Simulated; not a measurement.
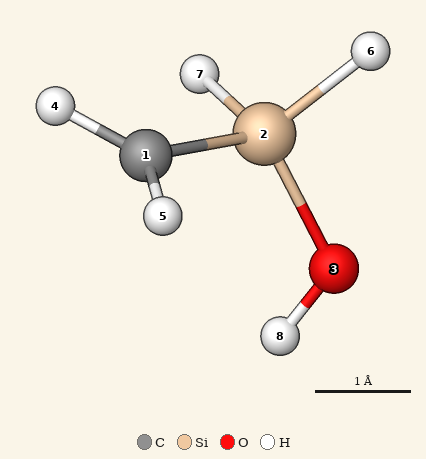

Figure 1. The input geometry (ball-and-stick view, seen at a tilt; atoms are numbered from 1 in the order of the input). Bond lengths as drawn: C–H 1.09 Å, C–Si 1.84 Å, H–O 0.96 Å, H–Si 1.48 to 1.49 Å and O–Si 1.65 Å.

# CH₅OSi: geometry relaxation (part 1 of 2)

System: CH₅OSi, multiplicity 2, SMILES [CH2][SiH2]O.
Method: HF/STO-3G, UHF.

The geometry comes from this level: PBE0-D4/def2-TZVP. Figures and captions count atoms from 1; the log counts them from 0 in places.

## The input
```yaml
crystal:
  periodic: [false, false, false]
  atoms:
    - {symbol: C, position_ang: [-0.861500, 0.517800, -0.791400]}
    - {symbol: Si, position_ang: [0.654000, -0.005200, 0.111100]}
    - {symbol: O, position_ang: [0.302800, -0.724400, 1.554400]}
    - {symbol: H, position_ang: [-0.970800, 0.416800, -1.867000]}
    - {symbol: H, position_ang: [-1.703100, 0.991500, -0.293300]}
    - {symbol: H, position_ang: [1.495600, 1.161100, 0.480600]}
    - {symbol: H, position_ang: [1.431000, -0.912300, -0.779800]}
    - {symbol: H, position_ang: [-0.255800, -1.502300, 1.529400]}
basis:
  gaussian: {orbitals: STO-3G}
magnetization: {spin_polarized: true, initial_magnetization: 1}
hamiltonian: {xc: hf}
relax: {f_tol: 0.002}
output: {orbitals: {seedname: orbitals}}
```

Command:
```bash
dft run run.yaml --threads 1 --pin off --max-ram 3480MiB --events-out events.jsonl --progress --plain --runs-dir runs
```

## What the program printed
```
The last accepted step is kept in runs//last_step.txt (removed where the run ends without a failure and the disk answers)
Functional definition: HF
  name "HF"
  exchange = exact_x
  correlation = 0
329 factors; integrals over basis functions are off by at most 8.4e-6 eV
mean field evaluation 1: about -10875.1290 eV, gradient 1.5e1 eV
mean field evaluation 2: about -10875.1787 eV, gradient 1.5e1 eV
mean field evaluation 4: about -10876.8685 eV, gradient 1.2e0 eV
mean field evaluation 8: about -10876.8928 eV, gradient 1.2e-2 eV
mean field -10876.89276887 eV, -399.7184366332 hartree, gradient 3.4e-5 eV, S^2 0.766468; 0 other end points of the search recorded, 0 dependent functions left out
the calculation of the forces begins
reference -10876.89276887 eV, -399.7184366332 hartree; 17, 16 occupied and 7, 8 virtual orbitals, 329 factors
relax step   1: F+E_penalty+E_count = -10876.89276887 eV  Δ(F+E_penalty+E_count) = +0.000e0 eV  max|allowed force component| = 1.728e0 eV/Å  Δτ_max = 0.0000 Å  (30 SCF iters, accepted)
these checks for a lower state are left out or cut short: starts, cluster_reference, orbital_swaps, neighbouring_geometries, increment
329 factors; integrals over basis functions are off by at most 7.8e-6 eV
mean field evaluation 16: about -10877.0526 eV, gradient 1.1e-5 eV
mean field -10877.05262886 eV, -399.7243113797 hartree, gradient 1.1e-5 eV, S^2 0.766174; 0 other end points of the search recorded, 0 dependent functions left out
[... from here on the field's lines of each further geometry are left out, up to the last ...]
relax step   2: F+E_penalty+E_count = -10877.05262886 eV  Δ(F+E_penalty+E_count) = -1.599e-1 eV  max|allowed force component| = 1.063e0 eV/Å  Δτ_max = 0.0675 Å  (25 SCF iters, accepted)
relax step   3: F+E_penalty+E_count = -10877.07663622 eV  Δ(F+E_penalty+E_count) = -2.401e-2 eV  max|allowed force component| = 5.744e-1 eV/Å  Δτ_max = 0.0371 Å  (25 SCF iters, accepted)
relax step   4: F+E_penalty+E_count = -10877.08627723 eV  Δ(F+E_penalty+E_count) = -9.641e-3 eV  max|allowed force component| = 1.166e-1 eV/Å  Δτ_max = 0.0551 Å  (26 SCF iters, accepted)
relax step   5: F+E_penalty+E_count = -10877.08697284 eV  Δ(F+E_penalty+E_count) = -6.956e-4 eV  max|allowed force component| = 5.862e-2 eV/Å  Δτ_max = 0.0198 Å  (28 SCF iters, accepted)
relax step   6: F+E_penalty+E_count = -10877.08688505 eV  Δ(F+E_penalty+E_count) = +8.779e-5 eV  max|allowed force component| = 9.559e-2 eV/Å  Δτ_max = 0.0406 Å  (27 SCF iters, rejected (line search))
relax step   7: F+E_penalty+E_count = -10877.08774702 eV  Δ(F+E_penalty+E_count) = -7.742e-4 eV  max|allowed force component| = 1.253e-2 eV/Å  Δτ_max = 0.0196 Å  (26 SCF iters, accepted)
relax step   8: F+E_penalty+E_count = -10877.08801326 eV  Δ(F+E_penalty+E_count) = -2.662e-4 eV  max|allowed force component| = 3.963e-2 eV/Å  Δτ_max = 0.0325 Å  (26 SCF iters, accepted)
relax step   9: F+E_penalty+E_count = -10877.08344547 eV  Δ(F+E_penalty+E_count) = +4.568e-3 eV  max|allowed force component| = 5.536e-1 eV/Å  Δτ_max = 0.1473 Å  (31 SCF iters, rejected (line search))
relax step  10: F+E_penalty+E_count = -10877.08867769 eV  Δ(F+E_penalty+E_count) = -6.644e-4 eV  max|allowed force component| = 1.280e-2 eV/Å  Δτ_max = 0.0587 Å  (25 SCF iters, accepted)
relax step  11: F+E_penalty+E_count = -10877.08892333 eV  Δ(F+E_penalty+E_count) = -2.456e-4 eV  max|allowed force component| = 1.628e-1 eV/Å  Δτ_max = 0.0732 Å  (25 SCF iters, accepted)
relax step  12: F+E_penalty+E_count = -10877.08933206 eV  Δ(F+E_penalty+E_count) = -4.087e-4 eV  max|allowed force component| = 6.646e-2 eV/Å  Δτ_max = 0.0073 Å  (27 SCF iters, accepted)
relax step  13: F+E_penalty+E_count = -10877.08987448 eV  Δ(F+E_penalty+E_count) = -5.424e-4 eV  max|allowed force component| = 1.064e-2 eV/Å  Δτ_max = 0.0514 Å  (26 SCF iters, accepted)
relax step  14: F+E_penalty+E_count = -10877.07580697 eV  Δ(F+E_penalty+E_count) = +1.407e-2 eV  max|allowed force component| = 7.623e-1 eV/Å  Δτ_max = 0.1988 Å  (31 SCF iters, rejected (line search))
relax step  15: F+E_penalty+E_count = -10877.09021673 eV  Δ(F+E_penalty+E_count) = -3.423e-4 eV  max|allowed force component| = 1.688e-2 eV/Å  Δτ_max = 0.0405 Å  (26 SCF iters, accepted)
relax step  16: F+E_penalty+E_count = -10877.08962658 eV  Δ(F+E_penalty+E_count) = +5.901e-4 eV  max|allowed force component| = 2.424e-1 eV/Å  Δτ_max = 0.0977 Å  (33 SCF iters, rejected (line search))
relax step  17: F+E_penalty+E_count = -10877.08992989 eV  Δ(F+E_penalty+E_count) = +2.868e-4 eV  max|allowed force component| = 6.256e-2 eV/Å  Δτ_max = 0.0437 Å  (26 SCF iters, rejected (line search))
relax step  18: F+E_penalty+E_count = -10877.09038411 eV  Δ(F+E_penalty+E_count) = -1.674e-4 eV  max|allowed force component| = 3.901e-3 eV/Å  Δτ_max = 0.0213 Å  (25 SCF iters, accepted)
relax step  19: F+E_penalty+E_count = -10877.09066562 eV  Δ(F+E_penalty+E_count) = -2.815e-4 eV  max|allowed force component| = 4.924e-2 eV/Å  Δτ_max = 0.0489 Å  (26 SCF iters, accepted)
relax step  20: F+E_penalty+E_count = -10877.09069827 eV  Δ(F+E_penalty+E_count) = -3.266e-5 eV  max|allowed force component| = 1.055e-1 eV/Å  Δτ_max = 0.0461 Å  (27 SCF iters, accepted)
relax step  21: F+E_penalty+E_count = -10877.09092007 eV  Δ(F+E_penalty+E_count) = -2.218e-4 eV  max|allowed force component| = 4.655e-2 eV/Å  Δτ_max = 0.0058 Å  (27 SCF iters, accepted)
relax step  22: F+E_penalty+E_count = -10877.09103901 eV  Δ(F+E_penalty+E_count) = -1.189e-4 eV  max|allowed force component| = 1.010e-2 eV/Å  Δτ_max = 0.0194 Å  (25 SCF iters, accepted)
relax step  23: F+E_penalty+E_count = -10877.09113045 eV  Δ(F+E_penalty+E_count) = -9.144e-5 eV  max|allowed force component| = 1.950e-2 eV/Å  Δτ_max = 0.0315 Å  (25 SCF iters, accepted)
relax step  24: F+E_penalty+E_count = -10877.09112672 eV  Δ(F+E_penalty+E_count) = +3.727e-6 eV  max|allowed force component| = 4.670e-2 eV/Å  Δτ_max = 0.0466 Å  (26 SCF iters, rejected (line search))
relax step  25: F+E_penalty+E_count = -10877.09118556 eV  Δ(F+E_penalty+E_count) = -5.512e-5 eV  max|allowed force component| = 1.010e-2 eV/Å  Δτ_max = 0.0227 Å  (25 SCF iters, accepted)
relax step  26: F+E_penalty+E_count = -10877.09120075 eV  Δ(F+E_penalty+E_count) = -1.518e-5 eV  max|allowed force component| = 1.536e-2 eV/Å  Δτ_max = 0.0200 Å  (25 SCF iters, accepted)
relax step  27: F+E_penalty+E_count = -10877.09120686 eV  Δ(F+E_penalty+E_count) = -6.110e-6 eV  max|allowed force component| = 4.685e-3 eV/Å  Δτ_max = 0.0027 Å  (27 SCF iters, accepted)
relax step  28: F+E_penalty+E_count = -10877.09120813 eV  Δ(F+E_penalty+E_count) = -1.273e-6 eV  max|allowed force component| = 1.941e-3 eV/Å  Δτ_max = 0.0034 Å  (27 SCF iters, accepted)
the calculation of the forces begins
reference -10877.09120852 eV, -399.7257291558 hartree; 17, 16 occupied and 7, 8 virtual orbitals, 329 factors
relax step  29: F+E_penalty+E_count = -10877.09120852 eV  Δ(F+E_penalty+E_count) = -3.860e-7 eV  max|allowed force component| = 6.458e-4 eV/Å  Δτ_max = 0.0021 Å  (28 SCF iters, accepted)
329 factors; integrals over basis functions are off by at most 8.5e-6 eV
mean field evaluation 224: about -10877.0912 eV, gradient 1.3e-2 eV
```

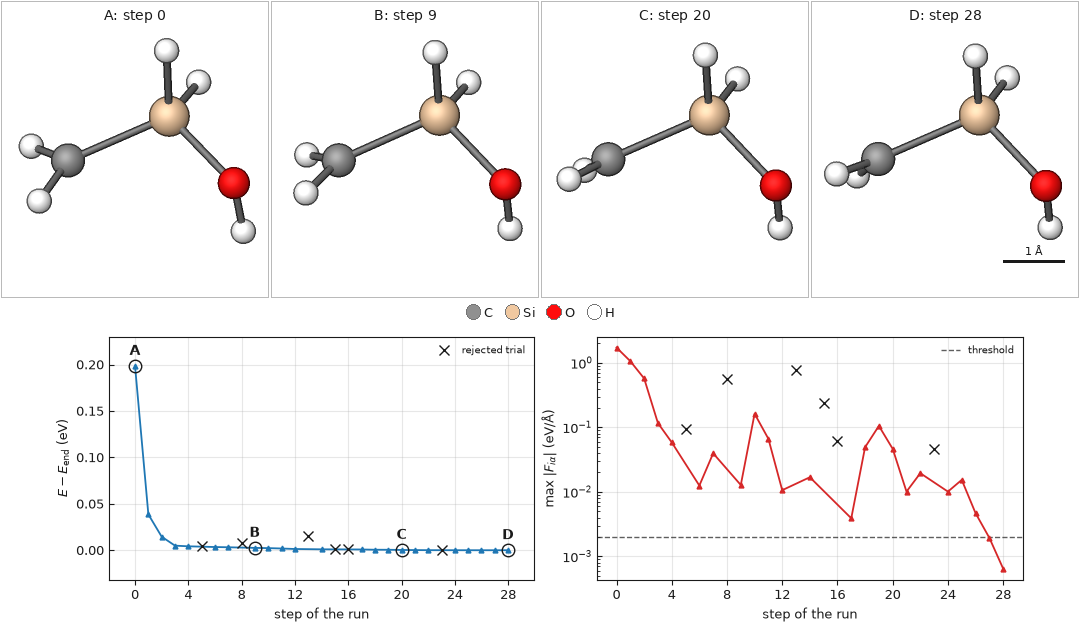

Figure 2. Frames of the relaxation (ball-and-stick view, seen at a tilt) above the curves, on which the letters mark them (the first geometry is step 0 here and step 1 in the log).

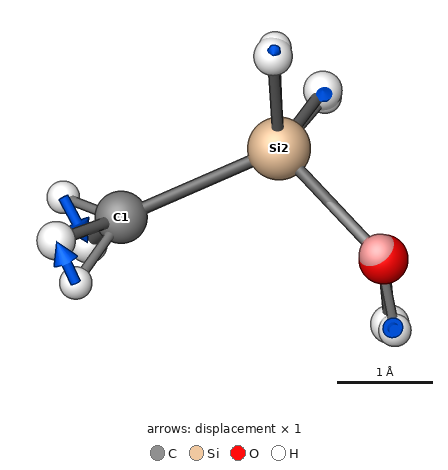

Figure 3. Start (faint) and end (solid) with the displacements as blue arrows, at true length (ball-and-stick view, seen at a tilt). The two geometries are laid on each other by the best rigid fit. After 28 geometry steps the energy has fallen by 0.198 eV. Largest force component: 1.7 eV/Å at the start, 0.00065 eV/Å at the end. The line search rejected the trial steps at points 5, 8, 13, 15, 16, 23 (counted from 0) and went back. The largest move after the best rigid fit is that of H4, 0.56 Å. By element the largest moves are H 0.56 Å, O 0.08 Å, Si 0.05 Å, C 0.03 Å. Distances before and after: Si2–H7 1.490 → 1.426 Å, Si2–H6 1.485 → 1.422 Å, Si2–O3 1.650 → 1.685 Å, O3–H8 0.958 → 0.986 Å. Among the angles that change: Si2–O3–H8 117.1° → 107.6°. (Atoms are counted from 1 in the order of the input.)

```
mean field -10877.09120852 eV, -399.7257291558 hartree, gradient 1.1e-5 eV, S^2 0.766176; 1 other end points of the search recorded, 0 dependent functions left out
the calculation of the forces begins
reference -10877.09120852 eV, -399.7257291558 hartree; 17, 16 occupied and 7, 8 virtual orbitals, 329 factors
Total energy: -10877.09120852 eV, -399.7257291558 hartree
Atom 0 at    -0.840927     0.543339    -0.778585 Å, force     0.000146    -0.000196     0.000467 eV/Å
Atom 1 at     0.669139     0.036636     0.141296 Å, force    -0.000155    -0.000136    -0.000275 eV/Å
Atom 2 at     0.285165    -0.807318     1.548848 Å, force     0.000041     0.000217    -0.000074 eV/Å
Atom 3 at    -1.227507    -0.010751    -1.621724 Å, force     0.000034    -0.000352    -0.000445 eV/Å
Atom 4 at    -1.452812     1.381047    -0.476998 Å, force    -0.000334     0.000646     0.000180 eV/Å
Atom 5 at     1.403994     1.180543     0.558669 Å, force     0.000133    -0.000020     0.000012 eV/Å
Atom 6 at     1.476639    -0.769524    -0.713432 Å, force     0.000196     0.000027     0.000121 eV/Å
Atom 7 at    -0.221491    -1.610972     1.285926 Å, force    -0.000060    -0.000185     0.000014 eV/Å
Dipole moment:    -0.086941    -0.085677    -0.263777 e Å
```

## Trajectory as extended XYZ (Å, eV, eV/Å), 29 frames, from step=1 to step=29
```
8
Properties=species:S:1:pos:R:3:forces:R:3 step=1 energy=-10876.89277
C    -0.8615    0.5178   -0.7914   -0.2319   0.1200  -0.0819
Si    0.6540   -0.0052    0.1111    1.7280   0.2444  -1.2408
O     0.3028   -0.7244    1.5544    0.9446   1.1114   1.3290
H    -0.9708    0.4168   -1.8670    0.0236   0.0285   0.2573
H    -1.7031    0.9915   -0.2933    0.2035  -0.1099  -0.1493
H     1.4956    1.1611    0.4806   -0.9408  -1.2673  -0.4662
H     1.4310   -0.9123   -0.7798   -0.8477   1.0140   1.0228
H    -0.2558   -1.5023    1.5294   -0.8793  -1.1411  -0.6709
8
Properties=species:S:1:pos:R:3:forces:R:3 step=2 energy=-10877.05263
C    -0.8550    0.5190   -0.7872   -0.0361  -0.0129  -0.0031
Si    0.6633   -0.0045    0.1106   -0.1288   0.0879  -0.5336
O     0.3159   -0.7177    1.5669    0.0333  -0.0907   1.0629
H    -0.9691    0.4078   -1.8558    0.0025  -0.0018   0.0109
H    -1.6860    1.0058   -0.2962    0.0236  -0.0037  -0.0075
H     1.4627    1.1197    0.4399    0.0834   0.1387   0.0242
H     1.4114   -0.8726   -0.7288    0.0592  -0.1206  -0.1010
H    -0.2510   -1.5144    1.4946   -0.0370   0.0031  -0.4527
8
Properties=species:S:1:pos:R:3:forces:R:3 step=3 energy=-10877.07664
C    -0.8551    0.5139   -0.7819   -0.0045  -0.0063   0.0280
Si    0.6668    0.0003    0.1159   -0.1536   0.0558  -0.3120
O     0.3136   -0.7163    1.5823   -0.0582  -0.1581   0.5744
H    -0.9728    0.3916   -1.8484    0.0014  -0.0081  -0.0133
H    -1.6789    1.0148   -0.2948   -0.0087   0.0114   0.0055
H     1.4645    1.1286    0.4367    0.0895   0.1145   0.0157
H     1.4053   -0.8770   -0.7232    0.0861  -0.1012  -0.0663
H    -0.2512   -1.5129    1.4575    0.0479   0.0921  -0.2321
8
Properties=species:S:1:pos:R:3:forces:R:3 step=4 energy=-10877.08628
C    -0.8602    0.5133   -0.7727    0.0228  -0.0275  -0.0576
Si    0.6678    0.0065    0.1185    0.0520   0.0207   0.1142
O     0.3019   -0.7175    1.5977   -0.0728  -0.0854  -0.1166
H    -0.9885    0.3631   -1.8351   -0.0159   0.0050   0.0167
H    -1.6741    1.0366   -0.2911    0.0281  -0.0084   0.0054
H     1.4744    1.1379    0.4257   -0.0220   0.0256   0.0143
H     1.4210   -0.8836   -0.7014   -0.0562  -0.0153  -0.0403
H    -0.2500   -1.5132    1.4024    0.0639   0.0853   0.0639
8
Properties=species:S:1:pos:R:3:forces:R:3 step=5 energy=-10877.08697
C    -0.8539    0.5112   -0.7752   -0.0177   0.0266   0.0289
Si    0.6713    0.0099    0.1229   -0.0586  -0.0500  -0.0205
O     0.3021   -0.7196    1.5972    0.0173   0.0276  -0.0420
H    -0.9880    0.3564   -1.8359    0.0057  -0.0070   0.0104
H    -1.6645    1.0371   -0.2917   -0.0107   0.0065  -0.0137
H     1.4698    1.1464    0.4341    0.0169  -0.0210   0.0019
H     1.4041   -0.8843   -0.7116    0.0463   0.0200   0.0281
H    -0.2487   -1.5139    1.4043    0.0008  -0.0028   0.0070
8
Properties=species:S:1:pos:R:3:forces:R:3 step=6 energy=-10877.08689 accepted=F
C    -0.8524    0.5125   -0.7720   -0.0956   0.0624   0.0013
Si    0.6712    0.0107    0.1262   -0.0255   0.0069  -0.0521
O     0.2985   -0.7261    1.5943    0.0174   0.0023  -0.0052
H    -1.0094    0.3246   -1.8226    0.0601  -0.0598  -0.0772
H    -1.6508    1.0717   -0.3072    0.0093   0.0185   0.0777
H     1.4662    1.1483    0.4416    0.0072  -0.0152   0.0202
H     1.4124   -0.8744   -0.7095    0.0333  -0.0044   0.0146
H    -0.2435   -1.5243    1.3932   -0.0061  -0.0107   0.0207
8
Properties=species:S:1:pos:R:3:forces:R:3 step=7 energy=-10877.08775
C    -0.8556    0.5150   -0.7746   -0.0125   0.0038  -0.0083
Si    0.6689    0.0089    0.1217    0.0075   0.0062  -0.0054
O     0.3011   -0.7221    1.5938    0.0015  -0.0014   0.0077
H    -0.9979    0.3405   -1.8311    0.0019  -0.0071  -0.0018
H    -1.6605    1.0553   -0.2976    0.0058   0.0034   0.0052
H     1.4683    1.1430    0.4383   -0.0007  -0.0008   0.0033
H     1.4139   -0.8782   -0.7093   -0.0007   0.0008   0.0000
H    -0.2459   -1.5193    1.4030   -0.0027  -0.0049  -0.0007
```

Time and hardware: the run behind this (8 atoms in its input) took 15 s on one thread of Arm Neoverse V2. The host was shared with other jobs. The program was a development build.
